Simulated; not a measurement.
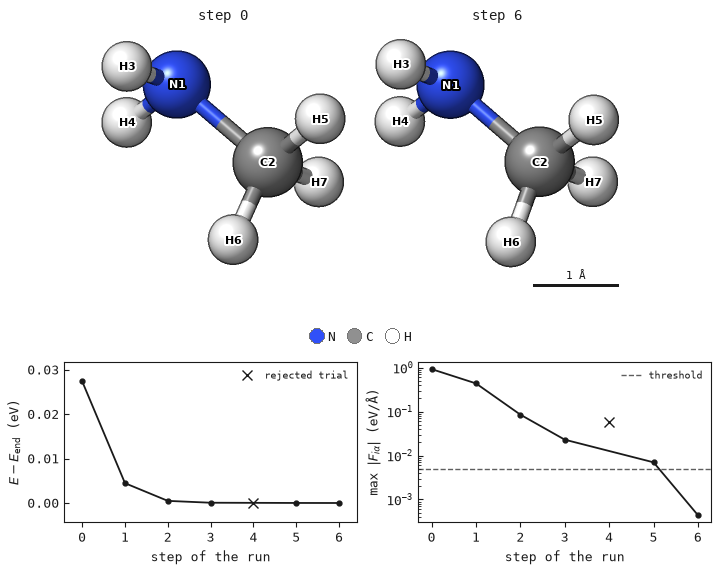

First and last geometry of a relaxation of CH₅N, with the history of the run. Style: ball-and-stick. Shown from a free direction.

It is one of the separated products of a reaction.

All numbers below come from RKS PBE0-D4/def2-TZVP.

Input
```yaml
crystal:
  periodic: [false, false, false]
  atoms:
    - {symbol: N, position_ang: [0.397718, -0.140332, 0.471571]}
    - {symbol: C, position_ang: [0.366311, -1.046966, -0.690232]}
    - {symbol: H, position_ang: [1.299610, 0.330002, 0.515220]}
    - {symbol: H, position_ang: [0.302379, -0.675080, 1.331679]}
    - {symbol: H, position_ang: [0.457695, -0.441793, -1.590127]}
    - {symbol: H, position_ang: [1.175604, -1.776109, -0.640051]}
    - {symbol: H, position_ang: [-0.596716, -1.553851, -0.701939]}
basis:
  gaussian: {orbitals: def2-TZVP}
hamiltonian: {xc: pbe0, dispersion: d4}
relax: {f_tol: 0.005, max_steps: 200}
```

Command:
```bash
dft run in.yaml --threads 8 --pin off --events-out ev --progress --plain --max-ram 19148MiB
```

### Read the history and describe the run.

It converged. The largest move after the best rigid fit is that of H6, 0.052 Å. Largest moves by element: H 0.052 Å, C 0.026 Å, N 0.005 Å. Some distances before and after: N1–C2 1.474 → 1.453 Å, C2–H6 1.090 → 1.100 Å, N1–H3 1.018 → 1.012 Å, C2–H5 1.088 → 1.092 Å. Bond angles that change, for instance: N1–C2–H6 111.1° → 115.4°, H5–C2–H6 110.3° → 107.7°. Over 5 accepted moves (6 points after the start) the energy falls by 0.027 eV. Largest force component: 0.93 eV/Å at the start, 0.00044 eV/Å at the end. The line search rejected the trial step at point 4 of the run.

```json
{"step": "0", "E − E(0), eV": "0.0000", "largest force component, eV/Å": "0.9261", "note": ""}
{"step": "1", "E − E(0), eV": "-0.0229", "largest force component, eV/Å": "0.4378", "note": ""}
{"step": "2", "E − E(0), eV": "-0.0269", "largest force component, eV/Å": "0.0852", "note": ""}
{"step": "3", "E − E(0), eV": "-0.0273", "largest force component, eV/Å": "0.0230", "note": ""}
{"step": "4", "E − E(0), eV": "-0.0273", "largest force component, eV/Å": "0.0581", "note": "rejected"}
{"step": "5", "E − E(0), eV": "-0.0274", "largest force component, eV/Å": "0.0070", "note": ""}
{"step": "6", "E − E(0), eV": "-0.0274", "largest force component, eV/Å": "0.0004", "note": ""}
```

Timing: the PBE0-D4/def2-TZVP relaxation behind this (7 atoms in its input) took 2.3 s of wall time on 8 threads of Arm Neoverse V1. The host was shared with other jobs. The program was a development build.
